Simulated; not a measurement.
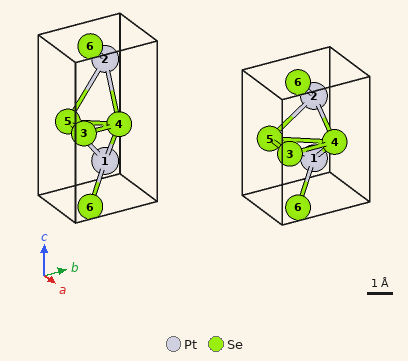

Two geometries of solid PtSe2 (a generated structure, set up in P-6m2) (coarse preliminary run), drawn at one scale. One is the start of a relaxation, the other its converged end. The picture is a ball-and-stick view of the cell of the calculation, seen slightly off an axis.

These are results of an electronic-structure code, DFT PBE, scalar-relativistic, plane waves, PAW, not measurements. (plane-wave cutoff 420 eV; k-point mesh 6 × 6 × 4; occupations gaussian; smearing width 0.1 eV; no spin polarisation; cell and atoms relaxed; force threshold 0.04 eV/Å; at most 70 steps)

Which one is relaxed?

The right one is the relaxed one. The largest moves relative to the cell, 0.37 Å, are those of Pt1 and Pt2. Pt2 goes along −c. Largest moves by element: Pt 0.37 Å, Se 0.24 Å. Cell: a = b 5.011 → 5.370 Å (+7.2 %), c 6.814 → 5.323 Å (−21.9 %). Volume −10.3 %. Among the contacts that change: Pt1–Pt2 4.330 → 2.648 Å, Se3–Se4 2.164 → 2.740 Å, Se3–Se6 3.629 → 3.096 Å, Pt1–Se3 3.317 → 2.994 Å. The space group stays P-6m2 (No. 187). Over 8 accepted moves (9 points after the start) the energy falls by 2.837 eV per cell of the calculation. Largest force component: 7 eV/Å at the start, 0.016 eV/Å at the end. The pressure goes from 6.19 to −0.07 GPa. The SCF was repeated once at an unchanged geometry on a basis and grid sized afresh for the cell, which shifted the energy by 0.8 meV per cell of the calculation at most.

Run time: the PBE cell relaxation behind this (6 atoms in its input) needed 3.9 min of wall time on one thread of Arm Neoverse V1, with a peak memory of 0.45 GiB. The command was `dft run input.yaml --threads 1 --pin off --max-ram 2560MiB --backend cpu --events-out ev --progress --plain --runs-dir out`. The host was shared with other jobs. The program was a development build.
